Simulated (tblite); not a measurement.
Molecular dynamics, with input and output: C₃H₆OS

System: C₃H₆OS (thietane 1-oxide).
Method: GFN2-xTB Langevin dynamics, gas phase (tblite 0.8.0).

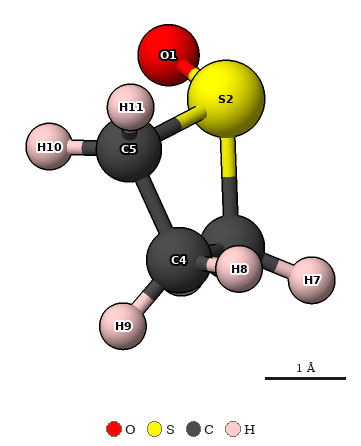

The input geometry (ball-and-stick view, seen at a tilt; atoms are numbered from 1 in the order of the input). Bond lengths as drawn: C–C 1.53 Å, C–H 1.09 Å, C–S 1.87 Å and O–S 1.46 Å.

## Input
```
{"job": {"dt": 1.5, "steps": 8000, "equilibration": 400, "friction": 0.005, "h_mass": 4.0, "temperature": 150, "xc": "GFN2-xTB", "basis": "xTB", "kind": "md"}, "charge": 0, "multiplicity": 1}
O     -0.495447     2.469777    -0.014083
S     -0.167117     1.290625    -0.807584
C     -1.107754    -0.188448    -0.158120
C      0.189579    -0.962747     0.051474
C      1.103146     0.257869     0.094531
H     -1.598913     0.092732     0.769087
H     -1.824912    -0.611453    -0.855066
H      0.414650    -1.588652    -0.811638
H      0.213431    -1.587116     0.945046
H      1.234382     0.665397     1.092792
H      2.060652     0.172699    -0.410294
```

The first line tells a small driver script what to run in tblite; the rest is the geometry in Å.

Hardware: 1 CPU thread, shared host.

Launch command:
```bash
OMP_NUM_THREADS=1 python <driver script> task.json out
```

## What the program printed
```
t/fs     T/K   E - E0/eV
     0.0    143.8     0.0000
   525.0    165.3     0.1546
  1050.0    101.8     0.2456
  1575.0    154.0     0.1801
  2100.0    183.0     0.2178
  2625.0    116.8     0.1287
  3150.0    212.1     0.1238
  3675.0    121.7     0.2626
  4200.0    153.8     0.1757
  4725.0    189.5     0.1586
  5250.0    124.9     0.1925
  5775.0    254.2     0.2528
  6300.0    106.7     0.2719
  6825.0    217.3     0.1641
  7350.0    113.1     0.2555
  7875.0    181.4     0.1473
  8400.0    143.4     0.1698
  8925.0    149.9     0.1661
  9450.0    139.6     0.1632
  9975.0    118.7     0.1669
 10500.0     81.5     0.1485
 11025.0    111.4     0.1690
 11550.0    223.7     0.1383
 12075.0     89.5     0.1864
 12600.0    114.4     0.1439
```

## Trajectory as extended XYZ (Å, eV, eV/Å), 9 of the 25 frames kept, from step=0 to step=8400
```
11
Properties=species:S:1:pos:R:3:forces:R:3 step=0 time_fs=0.0 energy=-456.05498 temperature=143.8
O    -0.4954    2.4698   -0.0141    0.0000  -0.0010  -0.0010
S    -0.1671    1.2906   -0.8076   -0.0010   0.0020   0.0010
C    -1.1078   -0.1884   -0.1581    0.0000  -0.0010   0.0000
C     0.1896   -0.9627    0.0515   -0.0010  -0.0010  -0.0010
C     1.1031    0.2579    0.0945    0.0000  -0.0010   0.0000
H    -1.5989    0.0927    0.7691    0.0020   0.0010  -0.0020
H    -1.8249   -0.6115   -0.8551    0.0000   0.0000   0.0010
H     0.4146   -1.5887   -0.8116    0.0000   0.0000   0.0000
H     0.2134   -1.5871    0.9450    0.0000   0.0000   0.0010
H     1.2344    0.6654    1.0928    0.0000   0.0000   0.0010
H     2.0607    0.1727   -0.4103    0.0000   0.0000  -0.0010
11
Properties=species:S:1:pos:R:3:forces:R:3 step=1050 time_fs=1575.0 energy=-455.87491 temperature=154.0
O    -0.3684    2.9927   -1.5216    0.1330  -1.1610  -0.5740
S    -0.2549    1.7249   -2.2856    0.4900   0.6690   0.7050
C    -1.3772    0.4355   -1.5667   -0.9590   0.7470   0.1470
C    -0.2390   -0.5824   -1.4516   -0.9220   0.5720   0.0370
C     0.8552    0.4629   -1.3592   -0.7680   1.2250   0.9170
H    -1.7561    0.8375   -0.6079    0.4360  -0.3510  -0.2700
H    -2.2719    0.2896   -2.1900    0.4750  -0.4750   0.0490
H    -0.1661   -1.1486   -2.3833    0.0810  -0.1180   0.3160
H    -0.3907   -1.2092   -0.5761    0.3310  -0.3280  -0.1450
H     0.9758    0.9326   -0.3443   -0.0150  -0.7100  -0.8900
H     1.7859    0.2284   -1.8101    0.7190  -0.0710  -0.2930
11
Properties=species:S:1:pos:R:3:forces:R:3 step=2100 time_fs=3150.0 energy=-455.93122 temperature=212.1
O    -0.1224    3.6435   -2.5483    0.1880  -1.0270   0.2570
S     0.0789    2.1999   -2.2852   -0.3160   0.8670   0.1970
C    -1.5553    1.3495   -2.5612    0.6540  -1.0390   0.2510
C    -1.6123    0.8098   -1.1180   -0.3350   0.4750  -0.0860
C    -0.5482    1.7494   -0.5355    0.0890   0.3960  -0.7890
H    -2.2491    2.1101   -2.7999   -0.7980   0.6600  -0.0450
H    -1.5417    0.6023   -3.3597    0.0380   0.0790   0.1880
H    -1.2938   -0.2236   -1.0629   -0.0540  -0.1770  -0.0340
H    -2.6200    0.9143   -0.6495    0.7370  -0.1380  -0.2540
H    -1.0177    2.6520   -0.1329    0.4810  -0.2770   0.2150
H     0.2939    1.3337    0.0319   -0.6840   0.1790   0.0990
11
Properties=species:S:1:pos:R:3:forces:R:3 step=3150 time_fs=4725.0 energy=-455.89640 temperature=189.5
O    -0.0704    3.7339   -2.6360    0.0330  -0.6680   0.1980
S     0.5075    2.9179   -1.5595   -0.0550   1.1490   0.5470
C    -0.7064    1.7221   -0.7850   -0.5540   0.1670  -1.0300
C    -0.7091    2.4246    0.5555    1.2490   0.4020  -0.0260
C    -0.0736    3.7628    0.0615   -0.0310  -0.8700  -0.1820
H    -1.6439    1.7720   -1.3871    0.5410  -0.0560   0.7090
H    -0.3138    0.7213   -0.7855    0.0480  -0.3750  -0.0590
H    -0.0738    1.9115    1.3136   -0.3210   0.3440  -0.6030
H    -1.6935    2.5072    0.9498   -0.7310   0.3090   0.4970
H    -0.8347    4.4852   -0.2353    0.2000  -0.0630   0.0720
H     0.7233    4.2386    0.6470   -0.3780  -0.3380  -0.1230
11
Properties=species:S:1:pos:R:3:forces:R:3 step=4200 time_fs=6300.0 energy=-455.78307 temperature=106.7
O     0.3920    3.2731   -3.6859   -0.1960   0.7070  -0.9900
S     0.7084    2.6503   -2.4269    1.8760   0.2660   0.7080
C    -0.5640    1.4066   -2.1789   -0.1830  -1.4230  -1.0220
C    -1.1006    2.1022   -0.9981   -0.1910   0.3980   2.2890
C    -0.3217    3.4100   -1.0539    0.0480  -0.2550  -0.8500
H    -1.1492    1.4897   -3.1003   -0.2030  -0.3800   0.2930
H    -0.2331    0.3703   -1.9745   -0.1360   0.5270  -0.4140
H    -0.7716    1.5977   -0.0850   -0.2300  -0.2480   0.0610
H    -2.1617    2.2339   -0.9225   -0.7040  -0.0180  -0.1190
H    -0.8890    4.2299   -1.4759    0.0840   0.2400   0.2150
H     0.2584    3.6529   -0.1682   -0.1660   0.1870  -0.1710
11
Properties=species:S:1:pos:R:3:forces:R:3 step=5250 time_fs=7875.0 energy=-455.90772 temperature=181.4
O     0.3180    5.1505   -1.1151   -0.0860  -1.2050   0.0510
S     0.0782    3.6913   -1.2628    0.1140   1.5240   0.1980
C    -1.0841    3.4875   -2.6810    0.6080  -0.3470  -1.3280
C    -2.1553    2.8459   -1.8288   -0.0380  -0.2480   0.7040
C    -1.5643    3.2446   -0.4633    0.4460   0.0440   0.0010
H    -1.2456    4.4369   -3.2073   -0.3070  -0.1900   0.5480
H    -0.6632    2.7983   -3.4361   -0.1360   0.2290   0.2590
H    -2.1215    1.7478   -1.9805   -0.3010   0.6110   0.1940
H    -3.1675    3.2310   -1.9289   -0.0510  -0.1630  -0.3250
H    -1.9892    4.1572   -0.0186    0.0930  -0.5380  -0.1630
H    -1.4045    2.4461    0.2695   -0.3430   0.2850  -0.1380
11
Properties=species:S:1:pos:R:3:forces:R:3 step=6300 time_fs=9450.0 energy=-455.89174 temperature=139.6
O     0.2420    2.8230   -1.6065   -0.1670  -0.2820  -0.3990
S    -1.0325    2.1034   -1.6970    0.5030   0.3650   1.4850
C    -2.0851    2.7305   -3.0380   -1.0710  -0.4240  -0.1520
C    -3.2487    3.0105   -2.0330    0.7120  -1.0230  -0.6890
C    -2.3184    3.1909   -0.8266   -0.1980  -0.1450  -0.9920
H    -1.6016    3.5700   -3.4862    0.0050   0.8360  -0.0400
H    -2.2895    2.0193   -3.8411   -0.0720  -0.1010   0.1970
H    -3.8585    2.0765   -1.9123    0.3860   0.9060  -0.1850
H    -3.8604    3.8465   -2.3458   -0.2490   0.0900   0.2670
H    -1.9646    4.2163   -0.7872    0.2530  -0.1050   0.1680
H    -2.6754    2.8484    0.1246   -0.1020  -0.1180   0.3410
11
Properties=species:S:1:pos:R:3:forces:R:3 step=7350 time_fs=11025.0 energy=-455.88595 temperature=111.4
O     1.4940    2.2914   -2.7164    0.9690   0.2880  -0.5720
S     0.2588    2.1819   -1.9874   -0.6170  -0.7030   1.2170
C    -1.1308    2.5332   -3.1078   -0.2930   0.8350  -1.3470
C    -1.7352    3.5656   -2.1685    0.3560   0.9700   0.0670
C    -0.3964    3.8363   -1.4275   -0.1590   0.3540  -0.7510
H    -0.6560    3.0008   -4.0020   -0.4200  -0.2080   0.5040
H    -1.7853    1.7431   -3.4464   -0.0060  -0.3240   0.1050
H    -2.5339    3.1502   -1.5325    0.5890   0.0140  -0.0530
H    -2.1565    4.4943   -2.6102    0.2060  -0.6070  -0.0830
H     0.2528    4.6591   -1.8339   -0.8670  -0.7520   0.3070
H    -0.5247    3.9190   -0.3700    0.2410   0.1330   0.6050
11
Properties=species:S:1:pos:R:3:forces:R:3 step=8400 time_fs=12600.0 energy=-455.91110 temperature=114.4
O     1.2507    0.5204   -3.3653   -0.5160   1.1680   0.8990
S     0.8590    1.6317   -2.4508    0.4310  -1.2940  -0.8690
C    -0.9664    2.0214   -2.5610    0.2170   0.6790   0.7510
C    -0.6963    3.4713   -2.9737    0.3430  -0.0870  -0.7060
C     0.7605    3.2049   -3.3838    0.1080   1.3500  -0.0640
H    -1.4814    1.4440   -3.2859   -0.2910  -0.4880  -0.6060
H    -1.4223    1.9088   -1.5853   -0.1980  -0.0620   0.0970
H    -0.7873    4.2037   -2.1804    0.0010  -0.1190   0.2790
H    -1.2765    3.8515   -3.8332   -0.0270  -0.2880   0.4110
H     0.8182    3.0860   -4.4486    0.1320  -0.5260  -0.4760
H     1.4982    3.9852   -3.1406   -0.2000  -0.3320   0.2860
```

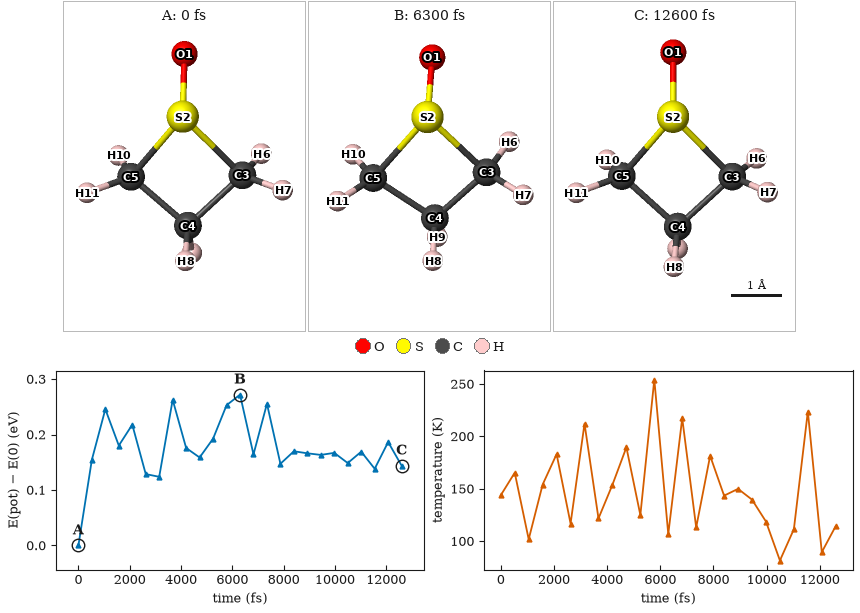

Frames of the molecular dynamics (ball-and-stick, seen on its broad side) above the curves, on which the letters mark them. The trajectory kept here has 25 frames over 12600 fs. The temperature starts at 144 K, ranges from 82 to 254 K and averages 138 K over the second half. The potential energy ends 0.144 eV above its first value. After an unweighted best fit of the last frame on the first, the root-mean-square displacement is 0.10 Å.

## Key numbers

```csv
quantity,value
outcome,finished
mean temperature over the second half,138 K
trajectory,"25 frames kept, 12600 fs"
wall time,32 s
peak memory,0.41 GiB
```

Hardware used: one thread of Arm Neoverse V1. The machine was shared with other jobs.
